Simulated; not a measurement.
# AsS5: a trial structure relaxed

The task: take a trial cell of AsS5 to zero force and stress.

Method: DFT PBE, scalar-relativistic, plane waves, PAW.

## 1. The system as given

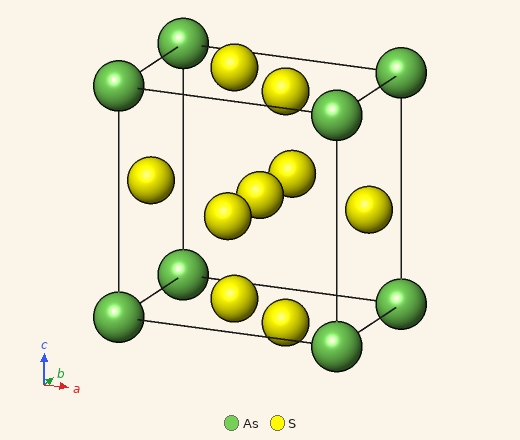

Start, viewed slightly off an axis; arsenic green, sulfur yellow. Atoms on the faces are drawn again on the opposite ones.

Coordinates:

```cif
data_structure
_symmetry_space_group_name_H-M 'P6/mmm'
_symmetry_Int_Tables_number 191
_cell_length_a 6.0652
_cell_length_b 6.0652
_cell_length_c 4.7909
_cell_angle_alpha 90.000
_cell_angle_beta 90.000
_cell_angle_gamma 120.000
_cell_volume 152.63
loop_
_atom_site_label
_atom_site_type_symbol
_atom_site_symmetry_multiplicity
_atom_site_Wyckoff_symbol
_atom_site_fract_x
_atom_site_fract_y
_atom_site_fract_z
_atom_site_occupancy
As1 As 1 a 0.00000 0.00000 0.00000 1
S1 S 3 g 0.50000 0.00000 0.50000 1
S2 S 2 c 0.33333 0.66667 0.00000 1
```

Recipe of the guess: species swapped into a database cell of NdCo5 (P6/mmm, No. 191), with As on the Nd sites and S on the Co sites. Lengths come from tabulated atomic sizes and are only a guess.

## 2. Probe: one point on a coarse mesh

input.yaml

```yaml
crystal:
  lattice:
    - [6.06521063, 0.0, 0.0]
    - [-3.03260531, 5.25262648, 0.0]
    - [0.0, 0.0, 4.79086608]
  atoms:
    - { symbol: As, position: [0.0, 0.0, 0.0] }
    - { symbol: S, position: [0.5, 0.0, 0.5] }
    - { symbol: S, position: [0.5, 0.5, 0.5] }
    - { symbol: S, position: [0.0, 0.5, 0.5] }
    - { symbol: S, position: [0.33333333, 0.66666667, 0.0] }
    - { symbol: S, position: [0.66666667, 0.33333333, 0.0] }
basis:
  ecutwfc: 420
kpoints:
  mp_grid: { grid: [3, 3, 4] }
hamiltonian:
  xc: pbe
scf:
  occupations: { method: gaussian, width: 0.1 }
  lower_state_search: "off"
output:
  forces: true
  stress: true
  eigenvalues: true
```

Launch:

```console
$ dft run input.yaml --threads 1 --pin off --max-ram 2560MiB --backend cpu --events-out ev --progress --plain --runs-dir out
```

What it wrote (excerpt; [...] marks lines left out):

```text
[...]
SCF converged after 8 iterations
Free energy (F): -9357.210651 eV
[...]
E sigma→0 (E₀):  -9357.189376 eV
Entropy (-TS):   -0.042550 eV (-7.092 meV/atom)
Fermi energy:    4.026369 eV
[...]
--- Forces (eV/Å), atoms counted from 1 ---
  atom   1  As     0.00000000    -0.00000000     0.00000000
  atom   2  S      0.00000000     0.00000000     0.00000000
  atom   3  S     -0.00000000    -0.00000000     0.00000000
  atom   4  S     -0.00000000     0.00000000     0.00000000
  atom   5  S      0.00000000    -0.00000000     0.00000000
  atom   6  S      0.00000000     0.00000000     0.00000000
[...]
--- Stress (GPa, compression-positive) ---
      -10.027940      -0.000000       0.000000
       -0.000000     -10.027940       0.000000
        0.000000       0.000000     -14.172026
  P = ⅓ Tr σ = -11.4093 GPa (-114.093 kbar)
--- Band table (eV; the first three rows and the last of 9) ---
  k-point 0: bands = ["-32.5395", "-32.5395", "-32.4920", "-32.4920", "-32.4755", "-9.9387", "-7.7070", "-7.3488", "-7.3488", "-6.9249", "-5.7860", "-0.7858", "-0.0622", "0.3150", "0.3150", "1.8962", "1.8962", "2.0341", "2.5948", "2.5948", "3.2926", "3.2926", "4.1661", "4.3188", "4.3188", [...]
[...]
```

It took 2.7 s on 1 thread of Intel Xeon at 2.70GHz, shared host; peak memory 0.41 GiB.

The probe gives pressure -11.4 GPa, largest force 0.00 eV/Å, gap on this mesh none (metal). A guess like this is first relaxed loosely on the coarse mesh.

## 3. Rough relaxation on the coarse mesh

input.yaml, as its differences from that of step 2:

```diff
@@ -25 +25,6 @@
   eigenvalues: true
+relax:
+  adjacent_minimum: "off"
+  f_tol: 0.04
+  max_steps: 70
+  cell: { stress_tol: 0.4 }
```

Launch:

```console
$ dft run input.yaml --threads 1 --pin off --max-ram 2560MiB --backend cpu --events-out ev --progress --plain --runs-dir out
```

What it wrote:

```text
Warning: RAYON_NUM_THREADS=1 ignored (pool sized by the plan → 1); use --threads N
Engine: dft, x86_64-unknown-linux-gnu
Pseudopotentials: kind: paw
Pseudopotential: As, paw, valence charge 15, recommended cutoff 420 eV (normal), As.paw
Pseudopotential: S, paw, valence charge 6, recommended cutoff 420 eV (normal), S.paw
Functional definition: PBE
  parameter kappa = 0.804
  parameter beta = 0.06672455060314922
  exchange = pbe_x(kappa = kappa, mu = beta*pi^2/3)
  correlation = pbe_c(beta = beta)
Crystal: 6 atoms, lattice volume = 152.629 Å³
Basis set: ecut = 420 eV, 2927 PW (Γ), exchange–correlation on 90×90×72 points (8 copies of the dense FFT grid, shifted against one another)
Bands: 29, of which v1, the nominal top of the filled ones, is band 23 counted from 1 (22 counted from 0)
Symmetry: 24 space group operations
Space group: P6/mmm (ITA 191), of the structure as read, at distance tolerance 5.3e-5 Å
k-points: 9 of 36
Non-local potential: As, projectors of the file, l = 0: 2, l = 1: 2, l = 2: 3, l = 3: 1
Non-local potential: S, projectors of the file, l = 0: 2, l = 1: 2, l = 2: 2
PAW form: soft (Blöchl's): semilocal exchange-correlation on the pseudo side does not see the compensation charge
PAW one-centre angular grid: As, 590 points (default); XC on 64 Gauss nodes
PAW one-centre angular grid: S, 110 points (default); XC on 64 Gauss nodes
Initial density: superposition of atomic densities (neutral atoms: chi_scale 0, normalization atom), corrected by the library's trained network
Initial wavefunctions: pseudopotential atomic-orbital guess
Functional: x = pbe(κ = 0.804, μ = 0.2195149727645171), c = pbe(β = 0.06672455060314922)
SCF iter   1: F=—  HF=-9357.218877 eV  |F-HF|=—  |Δ(HF+E_count)|=         —  Δρ=4.93e-3  dr2=1.03e-1  ethr=1.77e-3  ⟨swp⟩=7.0  Hψ=1072  notcnv=0
preconditioner: auto → Kerker (q_TF=auto, 2.226 Å⁻¹)  [metal: Δε(μ)=0.045 eV  Ē_g=6.171 eV  σ=0.100 eV  W_gap=0.25  n_scr=26 (ndim 8)  ℏωp=17.8 eV  f_vac=0.005  D(μ)=9.08/eV (n_scr^D=82)]
SCF iter   2: F=—  HF=-9357.211812 eV  |F-HF|=—  |Δ(HF+E_count)|=   7.07e-3  Δρ=2.39e-3  dr2=2.58e-2  ethr=2.28e-4  ⟨swp⟩=1.0  Hψ=333  notcnv=0
SCF iter   3: F=—  HF=-9357.210403 eV  |F-HF|=—  |Δ(HF+E_count)|=   1.41e-3  Δρ=5.17e-4  dr2=1.09e-3  ethr=5.72e-5  ⟨swp⟩=1.0  Hψ=255  notcnv=0
SCF iter   4: F=—  HF=-9357.210503 eV  |F-HF|=—  |Δ(HF+E_count)|=   1.01e-4  Δρ=1.75e-4  dr2=9.40e-5  ethr=2.43e-6  ⟨swp⟩=2.2  Hψ=351  notcnv=0
SCF iter   5: F=—  HF=-9357.210649 eV  |F-HF|=—  |Δ(HF+E_count)|=   1.46e-4  Δρ=7.47e-5  dr2=2.08e-5  ethr=2.09e-7  ⟨swp⟩=2.0  Hψ=414  notcnv=0
SCF iter   6: F=—  HF=-9357.210648 eV  |F-HF|=—  |Δ(HF+E_count)|=   1.28e-6  Δρ=3.38e-5  dr2=2.61e-6  ethr=4.62e-8  ⟨swp⟩=2.0  Hψ=453  notcnv=0
SCF iter   7: F=—  HF=-9357.210651 eV  |F-HF|=—  |Δ(HF+E_count)|=   3.00e-6  Δρ=9.55e-6  dr2=2.21e-7  ethr=5.80e-9  ⟨swp⟩=2.0  Hψ=431  notcnv=0
SCF iter   8: F=-9357.210651 eV  HF=-9357.210651 eV  |F-HF|=5.36e-9  |Δ(HF+E_count)|=   4.21e-7  Δρ=3.07e-6  dr2=3.15e-8  ethr=2.22e-10  ⟨swp⟩=5.2  Hψ=926  notcnv=0
SCF 1 converged in 8 iterations: F = -9357.210651 eV  dr2 = 3.15e-8
relax step   1: F+E_penalty+E_count = -9357.21065102 eV  Δ(F+E_penalty+E_count) = +0.000e0 eV  max|allowed force component| = 7.710e-18 eV/Å  Δτ_max = 0.0000 Å  P = -11.409 GPa  Ω = 152.629 Å³  (8 SCF iters, dr2 threshold 1.00e-7 eV, accepted)
Crystal: 6 atoms, lattice volume = 136.042 Å³
Basis set: ecut = 420 eV, 2655 PW (Γ), exchange–correlation on 90×90×72 points (8 copies of the dense FFT grid, shifted against one another)
Initial density: handed on by an earlier stage of this run
Initial wavefunctions: those handed on with the density
iter 1 solved again at ethr=5.10e-4 eV; its pass at ethr=3.10e-3 eV (dr2=2.29e-1 eV) is discarded
SCF iter   1: F=—  HF=-9358.405524 eV  |F-HF|=—  |Δ(HF+E_count)|=         —  Δρ=6.53e-3  dr2=2.29e-1  ethr=5.10e-4  ⟨swp⟩=1.0  Hψ=1305  notcnv=0
preconditioner: auto → Resta (q_TF=auto, 2.269 Å⁻¹)  ε∞=8.9  [insulator: Δε(μ)=0.102 eV  Ē_g=6.685 eV  σ=0.100 eV  W_gap=0.50  n_scr=26 (ndim 8)  ℏωp=18.8 eV  f_vac=0.000  D(μ)=6.65/eV (n_scr^D=58)  ε∞_Penn≈8.9]
SCF iter   2: F=—  HF=-9358.389270 eV  |F-HF|=—  |Δ(HF+E_count)|=   1.63e-2  Δρ=3.17e-3  dr2=5.50e-2  ethr=5.08e-4  ⟨swp⟩=1.0  Hψ=261  notcnv=0
preconditioner: auto → Kerker (q_TF=auto, 2.269 Å⁻¹)  [metal: Δε(μ)=0.088 eV  Ē_g=6.691 eV  σ=0.100 eV  W_gap=0.41  n_scr=26 (ndim 8)  ℏωp=18.8 eV  f_vac=0.000  D(μ)=6.11/eV (n_scr^D=58)]
SCF iter   3: F=—  HF=-9358.384165 eV  |F-HF|=—  |Δ(HF+E_count)|=   5.11e-3  Δρ=6.15e-4  dr2=1.42e-3  ethr=1.22e-4  ⟨swp⟩=1.0  Hψ=261  notcnv=0
SCF iter   4: F=—  HF=-9358.384316 eV  |F-HF|=—  |Δ(HF+E_count)|=   1.51e-4  Δρ=1.89e-4  dr2=4.35e-5  ethr=3.16e-6  ⟨swp⟩=2.0  Hψ=415  notcnv=0
SCF iter   5: F=—  HF=-9358.384359 eV  |F-HF|=—  |Δ(HF+E_count)|=   4.37e-5  Δρ=8.32e-5  dr2=1.14e-5  ethr=9.67e-8  ⟨swp⟩=2.0  Hψ=461  notcnv=0
SCF iter   6: F=—  HF=-9358.384374 eV  |F-HF|=—  |Δ(HF+E_count)|=   1.43e-5  Δρ=2.40e-5  dr2=1.46e-6  ethr=2.52e-8  ⟨swp⟩=2.0  Hψ=373  notcnv=0
SCF iter   7: F=-9358.384375 eV  HF=-9358.384375 eV  |F-HF|=2.57e-8  |Δ(HF+E_count)|=   1.02e-6  Δρ=6.85e-6  dr2=1.14e-7  ethr=1.33e-9  ⟨swp⟩=4.9  Hψ=973  notcnv=0
SCF 2 converged in 7 iterations: F = -9358.384375 eV  dr2 = 1.14e-7
relax step   2: F+E_penalty+E_count = -9358.38437481 eV  Δ(F+E_penalty+E_count) = -1.174e0 eV  max|allowed force component| = 1.696e-17 eV/Å  Δτ_max = 0.0000 Å  P = -10.124 GPa  Ω = 136.042 Å³  energy of the carried Pulay correction = +5.620e-4 eV  (7 SCF iters, dr2 threshold 6.00e-7 eV, accepted)
Crystal: 6 atoms, lattice volume = 122.321 Å³
Basis set: ecut = 420 eV, 2403 PW (Γ), exchange–correlation on 90×90×72 points (8 copies of the dense FFT grid, shifted against one another)
iter 1 solved again at ethr=2.69e-4 eV; its pass at ethr=3.10e-3 eV (dr2=1.21e-1 eV) is discarded
SCF iter   1: F=—  HF=-9359.233341 eV  |F-HF|=—  |Δ(HF+E_count)|=         —  Δρ=5.20e-3  dr2=1.20e-1  ethr=2.69e-4  ⟨swp⟩=1.0  Hψ=1304  notcnv=0
preconditioner: auto → Kerker (q_TF=auto, 2.309 Å⁻¹)  [metal: Δε(μ)=0.019 eV  Ē_g=7.199 eV  σ=0.100 eV  W_gap=0.11  n_scr=26 (ndim 8)  ℏωp=19.9 eV  f_vac=0.000  D(μ)=6.51/eV (n_scr^D=58)]
SCF iter   2: F=—  HF=-9359.224318 eV  |F-HF|=—  |Δ(HF+E_count)|=   9.02e-3  Δρ=2.97e-3  dr2=4.08e-2  ethr=2.67e-4  ⟨swp⟩=1.0  Hψ=261  notcnv=0
SCF iter   3: F=—  HF=-9359.219579 eV  |F-HF|=—  |Δ(HF+E_count)|=   4.74e-3  Δρ=5.58e-4  dr2=1.26e-3  ethr=9.06e-5  ⟨swp⟩=1.0  Hψ=261  notcnv=0
SCF iter   4: F=—  HF=-9359.219331 eV  |F-HF|=—  |Δ(HF+E_count)|=   2.48e-4  Δρ=2.52e-4  dr2=1.32e-4  ethr=2.80e-6  ⟨swp⟩=2.0  Hψ=427  notcnv=0
SCF iter   5: F=—  HF=-9359.219378 eV  |F-HF|=—  |Δ(HF+E_count)|=   4.71e-5  Δρ=9.78e-5  dr2=1.80e-5  ethr=2.94e-7  ⟨swp⟩=2.0  Hψ=444  notcnv=0
SCF iter   6: F=—  HF=-9359.219383 eV  |F-HF|=—  |Δ(HF+E_count)|=   4.87e-6  Δρ=2.55e-5  dr2=1.81e-6  ethr=4.00e-8  ⟨swp⟩=2.0  Hψ=333  notcnv=0
SCF iter   7: F=-9359.219383 eV  HF=-9359.219383 eV  |F-HF|=4.68e-8  |Δ(HF+E_count)|=   6.94e-7  Δρ=7.11e-6  dr2=9.63e-8  ethr=1.33e-9  ⟨swp⟩=4.8  Hψ=972  notcnv=0
SCF 3 converged in 7 iterations: F = -9359.219383 eV  dr2 = 9.63e-8
relax step   3: F+E_penalty+E_count = -9359.21938347 eV  Δ(F+E_penalty+E_count) = -8.350e-1 eV  max|allowed force component| = 8.789e-17 eV/Å  Δτ_max = 0.0000 Å  P = -7.238 GPa  Ω = 122.321 Å³  energy of the carried Pulay correction = +1.082e-3 eV  (7 SCF iters, dr2 threshold 6.00e-7 eV, accepted)
[... 11 lines left out ...]
relax step   4: F+E_penalty+E_count = -9359.66136400 eV  Δ(F+E_penalty+E_count) = -4.420e-1 eV  max|allowed force component| = 8.943e-17 eV/Å  Δτ_max = 0.0000 Å  P = -2.861 GPa  Ω = 111.824 Å³  energy of the carried Pulay correction = +1.522e-3 eV  (6 SCF iters, dr2 threshold 6.00e-7 eV, accepted)
[... 11 lines left out ...]
relax step   5: F+E_penalty+E_count = -9359.77516683 eV  Δ(F+E_penalty+E_count) = -1.138e-1 eV  max|allowed force component| = 9.175e-17 eV/Å  Δτ_max = 0.0000 Å  P = +1.786 GPa  Ω = 105.505 Å³  energy of the carried Pulay correction = +1.816e-3 eV  (6 SCF iters, dr2 threshold 6.00e-7 eV, accepted)
[... 11 lines left out ...]
relax step   6: F+E_penalty+E_count = -9359.79549328 eV  Δ(F+E_penalty+E_count) = -2.033e-2 eV  max|allowed force component| = 7.787e-17 eV/Å  Δτ_max = 0.0000 Å  P = +1.590 GPa  Ω = 106.731 Å³  energy of the carried Pulay correction = +1.775e-3 eV  (6 SCF iters, dr2 threshold 6.00e-7 eV, accepted)
[... 11 lines left out ...]
relax step   7: F+E_penalty+E_count = -9359.80711880 eV  Δ(F+E_penalty+E_count) = -1.163e-2 eV  max|allowed force component| = 6.322e-17 eV/Å  Δτ_max = 0.0000 Å  P = -0.391 GPa  Ω = 109.840 Å³  energy of the carried Pulay correction = +1.640e-3 eV  (6 SCF iters, dr2 threshold 6.00e-7 eV, accepted)
[... 12 lines left out ...]
relax step   8: F+E_penalty+E_count = -9359.80808976 eV  Δ(F+E_penalty+E_count) = -9.710e-4 eV  max|allowed force component| = 4.472e-17 eV/Å  Δτ_max = 0.0000 Å  P = -0.028 GPa  Ω = 109.226 Å³  energy of the carried Pulay correction = +1.666e-3 eV  (6 SCF iters, dr2 threshold 6.00e-7 eV, accepted)
Basis set: ecut = 420 eV, 2149 PW (Γ), exchange–correlation on 80×80×54 points (8 copies of the dense FFT grid, shifted against one another)
Initial wavefunctions: pseudopotential atomic-orbital guess (no wavefunctions were taken with the density)
iter 1 solved again at ethr=2.70e-7 eV; its pass at ethr=3.10e-3 eV (dr2=1.21e-4 eV) is discarded
SCF iter   1: F=—  HF=-9359.806704 eV  |F-HF|=—  |Δ(HF+E_count)|=         —  Δρ=1.03e-4  dr2=1.29e-6  ethr=2.70e-7  ⟨swp⟩=2.9  Hψ=1846  notcnv=0
preconditioner: auto → Kerker (q_TF=auto, 2.353 Å⁻¹)  [metal: Δε(μ)=0.008 eV  Ē_g=8.078 eV  σ=0.100 eV  W_gap=0.05  n_scr=26 (ndim 8)  ℏωp=21.0 eV  f_vac=0.000  D(μ)=3.84/eV (n_scr^D=26)]
SCF iter   2: F=—  HF=-9359.806599 eV  |F-HF|=—  |Δ(HF+E_count)|=   1.06e-4  Δρ=5.84e-5  dr2=7.38e-7  ethr=2.86e-9  ⟨swp⟩=2.1  Hψ=444  notcnv=0
SCF iter   3: F=—  HF=-9359.806600 eV  |F-HF|=—  |Δ(HF+E_count)|=   1.62e-6  Δρ=2.09e-5  dr2=1.20e-7  ethr=1.64e-9  ⟨swp⟩=2.0  Hψ=333  notcnv=0
SCF iter   4: F=—  HF=-9359.806600 eV  |F-HF|=—  |Δ(HF+E_count)|=   1.58e-7  Δρ=2.81e-6  dr2=1.26e-8  ethr=2.66e-10  ⟨swp⟩=2.8  Hψ=451  notcnv=0
iter 5 did not close the SCF: its close was put off for the readings that it lacked (scf_convergence_deferred on its scf_iter line)
SCF iter   5: F=-9359.806600 eV  HF=-9359.806600 eV  |F-HF|=7.95e-10  |Δ(HF+E_count)|=   2.36e-9  Δρ=4.25e-7  dr2=9.45e-10  ethr=2.80e-11  ⟨swp⟩=2.4  Hψ=420  notcnv=0
SCF iter   6: F=-9359.806600 eV  HF=-9359.806600 eV  |F-HF|=1.82e-11  |Δ(HF+E_count)|=  1.66e-10  Δρ=1.18e-7  dr2=3.19e-11  ethr=2.10e-12  ⟨swp⟩=2.0  Hψ=756  notcnv=0
SCF 9 converged in 6 iterations: F = -9359.806600 eV  dr2 = 3.19e-11
relax step   9: F+E_penalty+E_count = -9359.80660048 eV  Δ(F+E_penalty+E_count) = +1.489e-3 eV  max|allowed force component| = 6.785e-17 eV/Å  Δτ_max = 0.0000 Å  P = -0.027 GPa  Ω = 109.226 Å³  stress off target by 6.62e-2 GPa  SCF on the basis re-selected at this cell (its energy is not comparable with the rows above)  (6 SCF iters)
basis re-selected at this cell: Δ(F+E_penalty+E_count) = +1.489e-3 eV, ΔP = +0.000 GPa vs the last step (what re-selecting the basis moved, of the pressure what is left beyond the Pulay correction that the steps carried, after the strain that the cell walked since its last selection, with what the two solves' SCF thresholds leave and, on support functions, any second-order correction that the steps lacked; it is no measure of the basis error at this ecutwfc). The dense FFT grid was sized anew with the basis: this SCF ran on 40×40×27 points, the steps before it on 45×45×36, so part of this shift can come from that change (see relax.cell in the input reference). This SCF's stress stands 6.62e-2 GPa from its target on what of the cell is left free (relax.cell.stress_tol is 4.00e-1 GPa) and its largest allowed force component is 6.78e-17 eV/Å (relax.f_tol is 4.00e-2 eV/Å): within both
SCF converged after 6 iterations
Free energy (F): -9359.806600 eV
Harris-Foulkes:  -9359.806600 eV  (|F-HF|=1.82e-11)
Internal energy: -9359.787387 eV  (E = F + TS)
E sigma→0 (E₀):  -9359.796994 eV
Entropy (-TS):   -0.019214 eV (-3.202 meV/atom)
Fermi energy:    8.228756 eV
--- Per-component energies (eV) ---
  E_band       = -217.308981
  E_kinetic    = 622.371517
  E_local      = -2236.370194  (includes V_loc(G=0)·N_el)
  E_nonlocal   = -524.006043
  E_hartree    = 1109.533820
  E_xc         = -558.274209
  E_vxc        = -508.142711  (∫ρ·V_xc dr)
  E_paw        = -4834.267674  (= ΣΔE_a)
  E_vpaw       = 209.770908  (= ΣTr[D̂ρ^β])
  E_aug_tail   = 0.000015  (compensation charges beyond the density's cutoff)
  E_ewald      = -2938.774619
  E_smearing   = -0.019214  (= −TS)
  E_closure    = 0.000000  (closes the sum)
  Σ components = -9359.806600   (vs F -9359.806600, Δ=0.00e0)
--- Forces (eV/Å), atoms counted from 1 ---
  atom   1  As    -0.00000000     0.00000000     0.00000000
  atom   2  S      0.00000000     0.00000000     0.00000000
  atom   3  S      0.00000000     0.00000000     0.00000000
  atom   4  S      0.00000000     0.00000000    -0.00000000
  atom   5  S     -0.00000000    -0.00000000     0.00000000
  atom   6  S      0.00000000     0.00000000    -0.00000000
  max |Σ_I F_I| component: 3.70e-17 eV/Å
--- Stress (GPa, compression-positive) ---
       -0.007672       0.000000       0.000000
        0.000000      -0.007672       0.000000
        0.000000       0.000000      -0.066154
  P = ⅓ Tr σ = -0.0272 GPa (-0.272 kbar)
--- Band table (eV; the first three rows and the last of 9) ---
  k-point 0: bands = ["-28.1915", "-28.1862", "-28.1862", "-28.1749", "-28.1749", "-8.5392", "-5.2528", "-4.3047", "-4.3047", "-1.8827", "-1.3047", "1.6739", "2.2828", "2.2828", "4.5283", "4.9954", "6.0602", "6.0602", "6.2574", "6.2574", "7.2487", "7.2487", "8.6705", "8.6792", "8.6792", "9.1119", "11.4021", "11.4021", "12.4801"]
  k-point 1: bands = ["-28.1906", "-28.1864", "-28.1864", "-28.1749", "-28.1749", "-7.9860", "-4.8767", "-4.0364", "-4.0364", "-3.6904", "-1.6755", "1.2576", "2.8170", "2.8170", "3.1099", "3.1099", "4.5167", "6.8283", "6.8283", "7.4163", "7.8905", "7.8905", "8.7628", "9.1119", "9.6665", "9.6665", "10.5166", "10.5166", "11.3754"]
  k-point 2: bands = ["-28.1898", "-28.1866", "-28.1866", "-28.1749", "-28.1749", "-6.6011", "-6.0312", "-4.3536", "-3.7086", "-3.7086", "-1.4444", "-0.3327", "1.8002", "1.8002", "4.0278", "4.0278", "4.8997", "4.8997", "6.1911", "8.2280", "8.3369", "8.8598", "8.9954", "8.9954", "9.0601", "9.0601", "11.5568", "11.5568", "12.1264"]
  k-point 8: bands = ["-28.1898", "-28.1866", "-28.1866", "-28.1749", "-28.1749", "-5.5668", "-5.5668", "-5.2690", "-5.2690", "-3.8159", "-1.9449", "2.0646", "2.7543", "2.7543", "3.3841", "3.3841", "4.0800", "6.6372", "6.7810", "6.7810", "7.2389", "8.4746", "8.4764", "8.4764", "10.0159", "10.0159", "10.6800", "10.9617", "10.9617"]
--- Relaxed structure (8 steps of the walk, 8 accepted, 1 SCFs on fresh bases) ---
  F+E_penalty+E_count = -9359.80660048 eV   max|allowed force component| = 6.785e-17 eV/Å   (the final SCF, on the basis selected at the relaxed cell)
  cell:  # Å, volume = 109.2256 Å³
    - [5.74254306357557, -2.7331769251115314e-9, 0.0]
    - [-2.8712715294207842, 4.973188176749148, 0.0]
    - [0.0, 0.0, 3.8245948758251305]
  atoms:
    - { symbol: As, position: [-1.379923012970179e-34, -2.7846653293309066e-35, 0.0] }
    - { symbol: S, position: [0.5, 0.0, 0.5000000000000001] }
    - { symbol: S, position: [0.5, 0.5000000000000001, 0.5000000000000001] }
    - { symbol: S, position: [2.7755575615628914e-17, 0.5, 0.5000000000000001] }
    - { symbol: S, position: [0.33333333333333337, 0.6666666666666667, 0.0] }
    - { symbol: S, position: [0.6666666666666667, 0.3333333333333334, 0.0] }
```

Run time: 28 s. Hardware: 1 thread of Intel Xeon at 2.70GHz, shared host; peak memory 0.43 GiB.

Relaxation path:

```
step  E - E(step 1) (eV/cell)  largest force component (eV/Å)  pressure (GPa)  volume (Å³)
   1                   0.0000                          0.0000          -11.41       152.63
   2                  -1.1737                          0.0000          -10.12       136.04
   3                  -2.0087                          0.0000           -7.24       122.32
   4                  -2.4507                          0.0000           -2.86       111.82
   5                  -2.5645                          0.0000            1.79       105.51
   6                  -2.5848                          0.0000            1.59       106.73
   7                  -2.5965                          0.0000           -0.39       109.84
   8                  -2.5974                          0.0000           -0.03       109.23
   9                  -2.5959                          0.0000           -0.03       109.23
```

Step 1 is the start. Step 9 repeats the geometry before it on a plane-wave basis chosen anew for that cell, so its energy need not be comparable with the rows above.

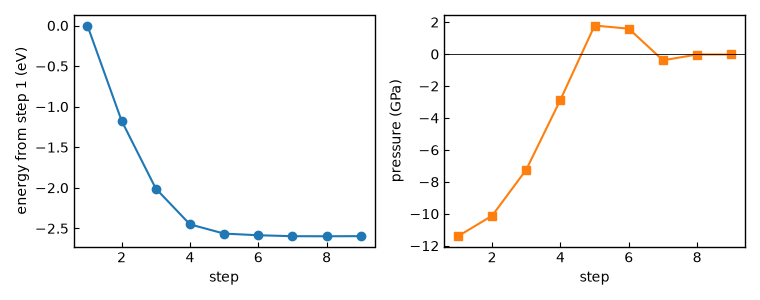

Energy and pressure along the relaxation.

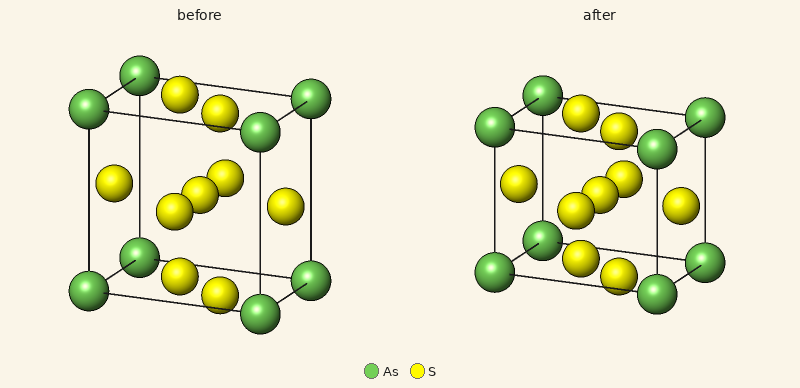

The structure before (left) and after (right) the relaxation, drawn at the same scale.

|  | before | after | change |
| --- | --- | --- | --- |
| a (Å) | 6.065 | 5.743 | -5.3 % |
| b (Å) | 6.065 | 5.743 | -5.3 % |
| c (Å) | 4.791 | 3.825 | -20.2 % |
| volume (Å³/atom) | 25.44 | 18.20 | -28.4 % |
| shortest distance (Å) | 2.967 | 2.531 | -14.7 % |
| space group (0.01 Å) | P6/mmm | P6/mmm | same |

Forces and stress were held to the start's 24 operations: a distortion of lower symmetry was not tested.

(Part 1 of 4 ends here.)
